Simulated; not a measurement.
# 4-layer honeycomb SnTe (AB) in a perpendicular field

Aim: how the 4-layer honeycomb SnTe (AB) screens a field along its normal, and what the field does to its bands. A positive field points along +c.

Calculated with an electronic-structure code; plane-wave DFT, PBE-D3(BJ), built-in PAW.

**1. Starting point**

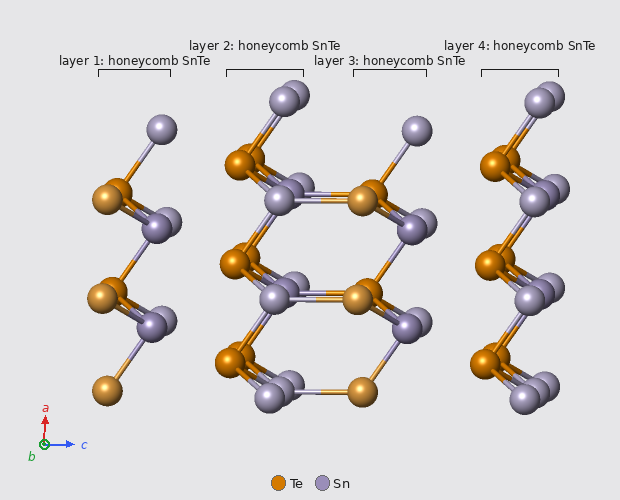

The cell as given, from the side, with the c axis across the page (tellurium orange, tin purple). 2×1×1 cells are drawn. Some periodic images of atoms are drawn too.

The cell holds 8 atoms: 4 Te and 4 Sn. Cell: a = 4.180 Å, b = 4.180 Å, c = 63.410 Å, α = 90.0°, β = 90.0°, γ = 120.0°. Regions: layer 1: honeycomb SnTe, 2 atoms (1 Te and 1 Sn); layer 2: honeycomb SnTe, 2 atoms (1 Te and 1 Sn); layer 3: honeycomb SnTe, 2 atoms (1 Te and 1 Sn); layer 4: honeycomb SnTe, 2 atoms (1 Te and 1 Sn). Vacuum lies along c.

**2. Relaxing the slab**

The starting cell is a guess, so the in-plane lattice and the atoms are relaxed first, with the slab cut off from its images along the normal.

input.yaml

```yaml
crystal:
  lattice:
    - [4.18, 0.0, 0.0]
    - [-2.09, 3.6199861878, 0.0]
    - [0.0, 0.0, 63.4099999984]
  atoms:
    - { symbol: Te, position: [0.6666666667, 0.3333333333, 0.372181044] }
    - { symbol: Sn, position: [0.3333333333, 0.6666666667, 0.3988329916] }
    - { symbol: Te, position: [0.0, 0.0, 0.4485096988] }
    - { symbol: Sn, position: [0.6666666667, 0.3333333333, 0.4751616464] }
    - { symbol: Te, position: [0.6666666667, 0.3333333333, 0.5248383536] }
    - { symbol: Sn, position: [0.3333333333, 0.6666666667, 0.5514903012] }
    - { symbol: Te, position: [0.0, 0.0, 0.6011670084] }
    - { symbol: Sn, position: [0.6666666667, 0.3333333333, 0.627818956] }
  periodic: [true, true, false]
kpoints:
  mp_grid: { grid: [12, 12, 1] }
hamiltonian:
  xc: pbe
  dispersion: d3bj
scf:
  occupations: { method: fermi_dirac, width: 0.05 }
  convergence: { dr2_threshold: 1.0e-09 }
relax:
  f_tol: 0.004
  max_steps: 90
  cell: {}
output:
  write_potential: true
  write_density: true
  volumetric_format: npy
```

Started as:

```
$ dft run input.yaml --threads 4 --pin off --max-ram 6144MiB --backend cpu --events-out ev --progress --plain --runs-dir out
```

Numbers of over 12 decimals in the logs are rounded to 6 here.

The log of the run:

```text
Warning: relax.cell: scf.convergence.dr2_threshold = 1e-9 eV is looser than the 1.16454411523e-10 eV advised for a relaxation that steers and ends on the stress (1e-10 eV for each atom of the cell: 8, times the square of relax.cell.stress_2d_tol = 0.05 N/m over 26.2 Å (the atoms' height at the walk's start and 5 Å past either face), 1.908e-2 GPa, over a crystal's default 0.05). What an SCF threshold leaves in a stress goes as its square root, and in the free energy as the threshold itself, and one threshold admits the most on a small cell: [figures from the program's tests cut] Set scf.convergence.dr2_threshold to 1.16454411523e-10 eV or tighter. [rest of the remark cut]
Engine: dft, x86_64-unknown-linux-gnu
Pseudopotentials: kind: paw
Pseudopotential: Te, paw, valence charge 16, recommended cutoff 420 eV (normal), Te.paw
Pseudopotential: Sn, paw, valence charge 14, recommended cutoff 420 eV (normal), Sn.paw
Functional definition: PBE
  parameter kappa = 0.804
  parameter beta = 0.066725
  exchange = pbe_x(kappa = kappa, mu = beta*pi^2/3)
  correlation = pbe_c(beta = beta)
Crystal: 8 atoms, lattice volume = 959.491 Å³
Basis set: ecut = 420 eV, 18529 PW (Γ), exchange–correlation on 60×60×864 points (8 copies of the dense FFT grid, shifted against one another)
Bands: 72, of which v1, the nominal top of the filled ones, is band 60 counted from 1 (59 counted from 0)
Symmetry: 6 space group operations
Space group: P3m1 (ITA 156), of the structure as read, at distance tolerance 9.9e-5 Å
k-points: 19 of 144 (time reversal used)
Non-local potential: Te, projectors of the file, l = 0: 2, l = 1: 2, l = 2: 2, l = 3: 2
Non-local potential: Sn, projectors of the file, l = 0: 2, l = 1: 2, l = 2: 2, l = 3: 2
PAW form: soft (Blöchl's): semilocal exchange-correlation on the pseudo side does not see the compensation charge
PAW one-centre angular grid: Te, 590 points (default); XC on 64 Gauss nodes
PAW one-centre angular grid: Sn, 590 points (default); XC on 64 Gauss nodes
Initial density: superposition of atomic densities (neutral atoms: chi_scale 0, normalization atom), corrected by the library's trained network
Initial wavefunctions: pseudopotential atomic-orbital guess
Functional: x = pbe(κ = 0.804, μ = 0.219515), c = pbe(β = 0.066725)
SCF iter   1: F=—  HF=-52020.399793 eV  |F-HF|=—  |Δ(HF+E_count)|=         —  Δρ=1.01e-3  dr2=4.04e-1  ethr=1.77e-3  ⟨swp⟩=14.4  Hψ=7730  notcnv=0  defer=12
preconditioner: auto → LDOS  [metal: Δε(μ)=0.061 eV  Ē_g=7.476 eV  σ=0.050 eV  W_gap=0.28  n_scr=140 (ndim 8)  ℏωp=7.6 eV  f_vac=0.682  D(μ)=1.86/eV (n_scr^D=10)  β→1.0]
SCF iter   2: F=—  HF=-52020.382280 eV  |F-HF|=—  |Δ(HF+E_count)|=   1.75e-2  Δρ=7.41e-4  dr2=1.99e-2  ethr=3.36e-4  ⟨swp⟩=3.7  Hψ=2064  notcnv=0  defer=37
SCF iter   3: F=—  HF=-52020.381987 eV  |F-HF|=—  |Δ(HF+E_count)|=   2.94e-4  Δρ=6.82e-4  dr2=2.57e-2  ethr=1.66e-5  ⟨swp⟩=3.1  Hψ=3089  notcnv=0  defer=37
SCF iter   4: F=—  HF=-52020.378645 eV  |F-HF|=—  |Δ(HF+E_count)|=   3.34e-3  Δρ=1.86e-4  dr2=3.04e-3  ethr=1.66e-5  ⟨swp⟩=2.3  Hψ=2651  notcnv=0  defer=37
SCF iter   5: F=—  HF=-52020.378275 eV  |F-HF|=—  |Δ(HF+E_count)|=   3.70e-4  Δρ=5.66e-5  dr2=1.20e-4  ethr=2.53e-6  ⟨swp⟩=3.0  Hψ=1851  notcnv=0  defer=37
SCF iter   6: F=—  HF=-52020.378251 eV  |F-HF|=—  |Δ(HF+E_count)|=   2.45e-5  Δρ=1.41e-5  dr2=4.71e-6  ethr=9.99e-8  ⟨swp⟩=3.0  Hψ=2833  notcnv=0  defer=37
SCF iter   7: F=—  HF=-52020.378113 eV  |F-HF|=—  |Δ(HF+E_count)|=   1.38e-4  Δρ=5.34e-6  dr2=4.90e-7  ethr=3.93e-9  ⟨swp⟩=3.0  Hψ=2631  notcnv=0  defer=37
SCF iter   8: F=—  HF=-52020.378113 eV  |F-HF|=—  |Δ(HF+E_count)|=   3.69e-7  Δρ=1.59e-6  dr2=3.10e-8  ethr=4.08e-10  ⟨swp⟩=3.0  Hψ=2720  notcnv=0  defer=37
SCF iter   9: F=—  HF=-52020.378113 eV  |F-HF|=—  |Δ(HF+E_count)|=   6.68e-8  Δρ=5.23e-7  dr2=4.09e-9  ethr=2.59e-11  ⟨swp⟩=3.0  Hψ=2789  notcnv=0  defer=37
SCF iter  10: F=-52020.378113 eV  HF=-52020.378113 eV  |F-HF|=3.37e-9  |Δ(HF+E_count)|=   1.39e-8  Δρ=1.90e-7  dr2=8.83e-10  ethr=1.00e-12  ⟨swp⟩=11.5  Hψ=9386  notcnv=0
SCF 1 converged in 10 iterations: F = -52020.378113 eV  dr2 = 8.83e-10
  greatest PAW one-centre occupation: 0.998 electrons in one spin orbital (limit 2), on the Te atom at site 4 (counted from 0), in its partial waves of l = 2
relax step   1: F+E_penalty+E_count = -52020.37811331 eV  Δ(F+E_penalty+E_count) = +0.000e0 eV  max|allowed force component| = 5.941e-1 eV/Å  Δτ_max = 0.0000 Å  P = +0.308 N/m  Ω = 959.491 Å³  fix = [c, alpha, beta]  reactions: c +0.000 N/m  (10 SCF iters, accepted)
Crystal: 8 atoms, lattice volume = 959.155 Å³
Basis set: ecut = 420 eV, 18517 PW (Γ), exchange–correlation on 60×60×864 points (8 copies of the dense FFT grid, shifted against one another)
Initial density: handed on by an earlier stage of this run
Initial wavefunctions: those handed on with the density
iter 1 solved again at ethr=9.28e-5 eV; its pass at ethr=3.10e-3 eV (dr2=1.11e-1 eV) is discarded
SCF iter   1: F=—  HF=-52020.597325 eV  |F-HF|=—  |Δ(HF+E_count)|=         —  Δρ=2.54e-3  dr2=1.13e-1  ethr=9.28e-5  ⟨swp⟩=2.9  Hψ=6884  notcnv=0
preconditioner: auto → LDOS  [metal: Δε(μ)=0.028 eV  Ē_g=7.474 eV  σ=0.050 eV  W_gap=0.14  n_scr=140 (ndim 8)  ℏωp=7.6 eV  f_vac=0.685  D(μ)=1.93/eV (n_scr^D=12)  β→1.0]
SCF iter   2: F=—  HF=-52020.595169 eV  |F-HF|=—  |Δ(HF+E_count)|=   2.16e-3  Δρ=1.06e-3  dr2=3.51e-2  ethr=9.28e-5  ⟨swp⟩=3.7  Hψ=2545  notcnv=0
SCF iter   3: F=—  HF=-52020.590091 eV  |F-HF|=—  |Δ(HF+E_count)|=   5.08e-3  Δρ=5.68e-4  dr2=1.52e-2  ethr=2.93e-5  ⟨swp⟩=3.0  Hψ=3065  notcnv=0  defer=17
SCF iter   4: F=—  HF=-52020.587840 eV  |F-HF|=—  |Δ(HF+E_count)|=   2.25e-3  Δρ=2.29e-4  dr2=1.71e-3  ethr=1.27e-5  ⟨swp⟩=2.2  Hψ=1822  notcnv=0  defer=20
SCF iter   5: F=—  HF=-52020.587479 eV  |F-HF|=—  |Δ(HF+E_count)|=   3.61e-4  Δρ=5.33e-5  dr2=2.14e-4  ethr=1.43e-6  ⟨swp⟩=2.9  Hψ=2088  notcnv=0  defer=20
SCF iter   6: F=—  HF=-52020.587466 eV  |F-HF|=—  |Δ(HF+E_count)|=   1.25e-5  Δρ=2.07e-5  dr2=3.08e-5  ethr=1.78e-7  ⟨swp⟩=2.1  Hψ=2221  notcnv=0  defer=20
SCF iter   7: F=—  HF=-52020.587467 eV  |F-HF|=—  |Δ(HF+E_count)|=   1.04e-6  Δρ=6.06e-6  dr2=4.70e-6  ethr=2.57e-8  ⟨swp⟩=2.7  Hψ=2109  notcnv=0  defer=20
SCF iter   8: F=—  HF=-52020.587334 eV  |F-HF|=—  |Δ(HF+E_count)|=   1.34e-4  Δρ=2.51e-6  dr2=4.96e-7  ethr=3.91e-9  ⟨swp⟩=2.1  Hψ=1743  notcnv=0  defer=19
SCF iter   9: F=—  HF=-52020.587334 eV  |F-HF|=—  |Δ(HF+E_count)|=   7.64e-8  Δρ=1.15e-6  dr2=7.91e-8  ethr=4.13e-10  ⟨swp⟩=2.2  Hψ=1857  notcnv=0  defer=19
[...]
relax step   9: F+E_penalty+E_count = -52020.66073513 eV  Δ(F+E_penalty+E_count) = -2.083e-3 eV  max|allowed force component| = 6.349e-2 eV/Å  Δτ_max = 0.0449 Å  P = +0.102 N/m  Ω = 991.033 Å³  energy of the carried Pulay correction = -1.414e-3 eV  fix = [c, alpha, beta]  reactions: c +0.000 N/m  (10 SCF iters, accepted)
relax step  10: F+E_penalty+E_count = -52020.66180005 eV  Δ(F+E_penalty+E_count) = -1.065e-3 eV  max|allowed force component| = 6.185e-3 eV/Å  Δτ_max = 0.0287 Å  P = +0.005 N/m  Ω = 992.606 Å³  energy of the carried Pulay correction = -1.484e-3 eV  fix = [c, alpha, beta]  reactions: c +0.000 N/m  (8 SCF iters, accepted)
relax step  11: F+E_penalty+E_count = -52020.66181858 eV  Δ(F+E_penalty+E_count) = -1.853e-5 eV  max|allowed force component| = 4.774e-3 eV/Å  Δτ_max = 0.0071 Å  P = +0.004 N/m  Ω = 992.944 Å³  energy of the carried Pulay correction = -1.499e-3 eV  fix = [c, alpha, beta]  reactions: c +0.000 N/m  (8 SCF iters, accepted)
relax step  12: F+E_penalty+E_count = -52020.66181368 eV  Δ(F+E_penalty+E_count) = +4.900e-6 eV  max|allowed force component| = 4.200e-4 eV/Å  Δτ_max = 0.0023 Å  P = +0.002 N/m  Ω = 993.178 Å³  energy of the carried Pulay correction = -1.509e-3 eV  fix = [c, alpha, beta]  reactions: c +0.000 N/m  (7 SCF iters, accepted)
Initial wavefunctions: pseudopotential atomic-orbital guess (no wavefunctions were taken with the density)
iter 1 solved again at ethr=8.89e-7 eV; its pass at ethr=3.10e-3 eV (dr2=1.07e-3 eV) is discarded
SCF iter   1: F=—  HF=-52020.657482 eV  |F-HF|=—  |Δ(HF+E_count)|=         —  Δρ=1.08e-4  dr2=3.53e-6  ethr=8.89e-7  ⟨swp⟩=5.4  Hψ=12355  notcnv=0
preconditioner: auto → LDOS  [metal: Δε(μ)=0.046 eV  Ē_g=7.543 eV  σ=0.050 eV  W_gap=0.22  n_scr=140 (ndim 8)  ℏωp=7.5 eV  f_vac=0.696  D(μ)=1.70/eV (n_scr^D=10)  β→1.0]
SCF iter   2: F=—  HF=-52020.663347 eV  |F-HF|=—  |Δ(HF+E_count)|=   5.87e-3  Δρ=7.76e-6  dr2=2.02e-6  ethr=2.94e-9  ⟨swp⟩=4.3  Hψ=3527  notcnv=0  defer=1
SCF iter   3: F=—  HF=-52020.663328 eV  |F-HF|=—  |Δ(HF+E_count)|=   1.96e-5  Δρ=4.11e-6  dr2=7.91e-7  ethr=1.68e-9  ⟨swp⟩=2.3  Hψ=2224  notcnv=0  defer=1
SCF iter   4: F=—  HF=-52020.663346 eV  |F-HF|=—  |Δ(HF+E_count)|=   1.83e-5  Δρ=1.14e-6  dr2=6.17e-8  ethr=6.59e-10  ⟨swp⟩=2.9  Hψ=1834  notcnv=0  defer=1
SCF iter   5: F=—  HF=-52020.663347 eV  |F-HF|=—  |Δ(HF+E_count)|=   7.86e-7  Δρ=4.32e-7  dr2=7.69e-9  ethr=5.14e-11  ⟨swp⟩=2.9  Hψ=2321  notcnv=0  defer=1
SCF iter   6: F=—  HF=-52020.663347 eV  |F-HF|=—  |Δ(HF+E_count)|=   1.42e-7  Δρ=2.06e-7  dr2=1.08e-9  ethr=6.41e-12  ⟨swp⟩=2.7  Hψ=2552  notcnv=0  defer=1
SCF iter   7: F=-52020.663347 eV  HF=-52020.663347 eV  |F-HF|=1.37e-8  |Δ(HF+E_count)|=   3.92e-8  Δρ=5.75e-8  dr2=1.36e-10  ethr=1.00e-12  ⟨swp⟩=16.1  Hψ=9719  notcnv=0
WARN: dispersion: an atom stands within reach of a switch of its C6 between two reference coordination numbers of its element: through that C6 alone, e_disp changes by 0.025 eV or more while the distances to its neighbours run over a stretch of 0.05 Å that contains this geometry (sites counted from 0 in the run's list of atoms or, in a supercell that it derives, in that cell's: here a list of 8) — site 5 (Sn): coordination number 3.388 (about 3.17 to 3.61 with every neighbour 0.05 Å farther or nearer), switch near 3.419 between the references 2.926 (weight 0.56) and 3.912 (weight 0.44), e_disp changing by some 0.03 eV. [rest of the remark cut]
SCF 13 converged in 7 iterations: F = -52020.663347 eV  dr2 = 1.36e-10
relax step  13: F+E_penalty+E_count = -52020.66334690 eV  Δ(F+E_penalty+E_count) = -1.533e-3 eV  max|allowed force component| = 4.382e-4 eV/Å  Δτ_max = 0.0000 Å  P = +0.001 N/m  Ω = 993.178 Å³  fix = [c, alpha, beta]  reactions: c +0.000 N/m  stress off target by 1.08e-3 N/m on what of the cell is left free  SCF on the basis re-selected at this cell (its energy is not comparable with the rows above)  (7 SCF iters)
basis re-selected at this cell: Δ(F+E_penalty+E_count) = -1.533e-3 eV, ΔP = -0.001 N/m vs the last step (what re-selecting the basis moved, of the pressure what is left beyond the Pulay correction that the steps carried, after the strain that the cell walked since its last selection, with what the two solves' SCF thresholds leave and, on support functions, any second-order correction that the steps lacked; it is no m [...]
WARN: The output density's exchange-correlation potential varies sharply where the density is thin. Do not read a vacuum level from v_tot or v_xc, or from such a field of the output density. On a cell that repeats whose density bears no net charge and no dipole along the vacuum's axis use v_es (v_loc + v_h of the components); under efield.dipole_correction with no amplitude use v_es + v_field, which holds any externa [...]
SCF converged after 7 iterations
Free energy (F): -52020.663347 eV
Harris-Foulkes:  -52020.663347 eV  (|F-HF|=1.37e-8)
Internal energy: -52020.649737 eV  (E = F + TS)
E sigma→0 (E₀):  -52020.656542 eV
Entropy (-TS):   -0.013610 eV (-1.701 meV/atom)
Fermi energy:    -3.973079 eV
--- Per-component energies (eV) ---
  E_band       = -3058.351510
  E_kinetic    = 1462.537887
  E_local      = -821480.962689  (includes V_loc(G=0)·N_el)
  E_nonlocal   = -1371.550333
  E_hartree    = 411028.542740
  E_xc         = -2027.120177
  E_vxc        = -798.852118  (∫ρ·V_xc dr)
  E_paw        = -35185.674303  (= ΣΔE_a)
  E_vpaw       = -2926.607991  (= ΣTr[D̂ρ^β])
  E_aug_tail   = -0.000745  (compensation charges beyond the density's cutoff)
  E_ewald      = 395556.144421
  E_disp       = -2.566538  (pairwise vdW)
  E_smearing   = -0.013610  (= −TS)
  E_closure    = 0.000000  (closes the sum)
  Σ components = -52020.663347   (vs F -52020.663347, Δ=0.00e0)
--- Forces (eV/Å), atoms counted from 1 ---
  atom   1  Te    -0.00000000    -0.00000000    -0.00016194
  atom   2  Sn     0.00000000     0.00000000     0.00034362
  atom   3  Te    -0.00000000    -0.00000000     0.00021982
  atom   4  Sn    -0.00000000    -0.00000000     0.00001716
  atom   5  Te    -0.00000000    -0.00000000     0.00025513
  atom   6  Sn     0.00000000     0.00000000    -0.00031123
  atom   7  Te    -0.00000000    -0.00000000     0.00007612
  atom   8  Sn    -0.00000000    -0.00000000    -0.00043816
  max |Σ_I F_I| component: 5.11e-7 eV/Å
--- 2D stress c σ (N/m, compression-positive) ---
        0.001083      -0.000000      -0.000000
       -0.000000       0.001083      -0.000000
       -0.000000      -0.000000       0.000000
  P = ½ c Tr σ = 0.0011 N/m
--- Band table (eV; the first three rows and the last of 19) ---
  k-point 0: bands = [... 56 lower, -5.1090, -5.1090, -4.8488, -3.9938, -3.7851, -3.0519, -2.3388, -2.3295, ... 8 higher]
  k-point 1: bands = [... 56 lower, -5.4787, -5.1925, -4.5753, -3.8380, -3.4948, -2.9449, -2.5758, -2.3702, ... 8 higher]
  k-point 2: bands = [... 56 lower, -5.5427, -5.4079, -4.6531, -4.2671, -3.4101, -2.9208, -2.5458, -2.1453, ... 8 higher]
  k-point 18: bands = [... 56 lower, -6.5545, -6.2845, -5.7960, -5.7835, -3.4780, -3.3160, -2.9247, -2.6468, ... 8 higher]
  the weakly bound empty levels are not read free of the cell's end (no_gap_told)
--- Relaxed structure (12 steps of the walk, 11 accepted, 1 SCFs on fresh bases) ---
  F+E_penalty+E_count = -52020.66334690 eV   max|allowed force component| = 4.382e-4 eV/Å   (the final SCF, on the basis selected at the relaxed cell)
  cell:  # Å, volume = 993.1775 Å³
    - [4.252744, 0, 0]
    - [-2.126372, 3.682984, 0]
    - [0, 0, 63.4099999984]
  atoms:
    - { symbol: Te, position: [0.666667, 0.333333, 0.380413] }
    - { symbol: Sn, position: [0.333333, 0.666667, 0.405919] }
    - { symbol: Te, position: [1.00288302340674e-17, -9.579736582271474e-17, 0.443452] }
    - { symbol: Sn, position: [0.666667, 0.333333, 0.469923] }
    - { symbol: Te, position: [0.666667, 0.333333, 0.527296] }
    - { symbol: Sn, position: [0.333333, 0.666667, 0.553538] }
    - { symbol: Te, position: [1.0774866302951222e-17, -9.54631278804806e-17, 0.596625] }
    - { symbol: Sn, position: [0.666667, 0.333333, 0.622835] }
```

Wall time 7.1 min (4 threads of Intel Xeon Platinum 8375C at 2.90GHz (Ice Lake), shared host); peak memory 2.4 GiB; 27 min of CPU time.

The steps of the relaxation:

```csv
step,energy less that of the first step (eV),largest force component (eV/Å),volume (Å³)
1,0.0000,0.5941,959.49
2,-0.2092,0.4414,959.16
3,-0.2675,0.0670,981.86
4,-0.2718,0.0567,990.42
5,-0.2734,0.0516,995.83
6,-0.2767,0.0470,1004.49
7,-0.2657,0.1488,1013.00
8,-0.2805,0.0249,1001.93
9,-0.2826,0.0635,991.03
10,-0.2837,0.0062,992.61
11,-0.2837,0.0048,992.94
12,-0.2837,0.0004,993.18
13*,-0.2852,0.0004,993.18
```

Relaxation steps marked * repeat the geometry before them on a plane-wave basis chosen anew for their cell, so energy and pressure can jump there. Relaxation step 7 was tried and not accepted.

The run keeps the 6 symmetry operations that it works with, so distortions that break them were not tested.

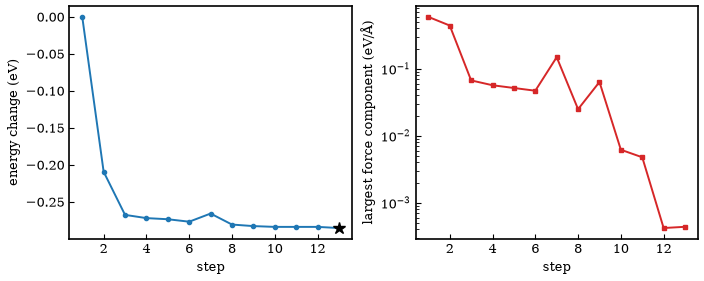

Energy and largest force along the relaxation. Stars mark steps on a basis chosen anew.

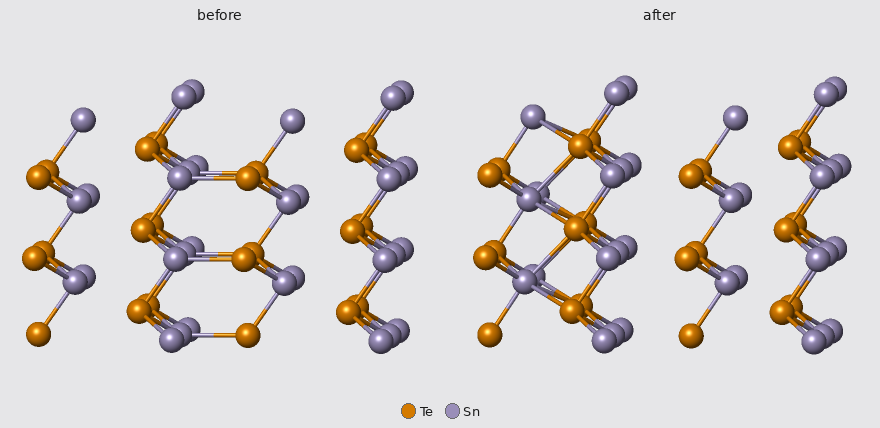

The structure before and after the relaxation, drawn at the same scale.

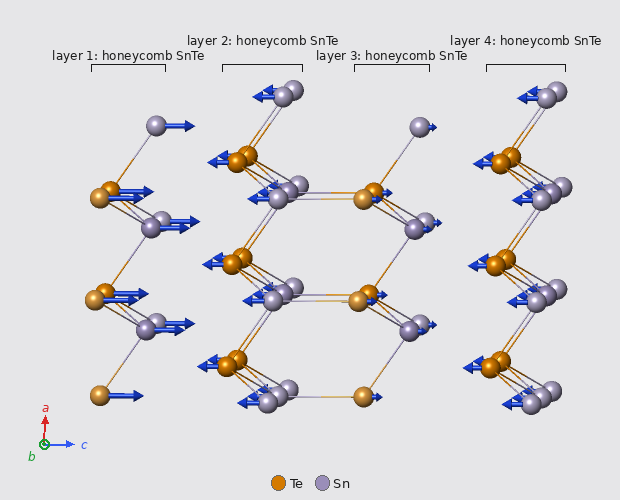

Displacements in the relaxation, exaggerated, measured against the changing cell; the longest in the cell stands for 0.52 Å. 2×1×1 cells are drawn. Some periodic images of atoms are drawn too.

```csv
cell as run,before,after,change
a (Å),4.180,4.253,+1.7 %
b (Å),4.180,4.253,+1.7 %
```

The atoms that moved most (Å, along periodic axes as changes of fractional coordinates times the final cell, across vacuum about the mean position):

```csv
atom,dx,dy,dz,length
Te1,0.000,0.000,0.522,0.522
Sn2,0.000,0.000,0.449,0.449
Sn4,0.000,0.000,-0.332,0.332
Te3,0.000,0.000,-0.321,0.321
Sn8,0.000,0.000,-0.316,0.316
Te7,0.000,0.000,-0.288,0.288
Te5,0.000,0.000,0.156,0.156
Sn6,0.000,0.000,0.130,0.130
```

Numbers from this step:

| Quantity | Value |
| --- | --- |
| energy at zero smearing | -52020.6565 eV |

The lattice constant a goes from 4.180 to 4.253 Å.

(Continued in part 2 of 3.)

[Logs are printed without paths, hosts, clocks, repeated set-up lines and the standing remarks that a program may print on its own settings, such as how far it seeks lower states.]

[Hosts, paths, dates, database ids (printed as entryN), source tags and the programs' standing remarks are cut or masked in the printed files.]

[Maps of the electrostatic potential energy from the program leave out the sawtooth potential of an applied field or a dipole correction, so their vacuum need not be flat; planar profiles and work functions include it.]
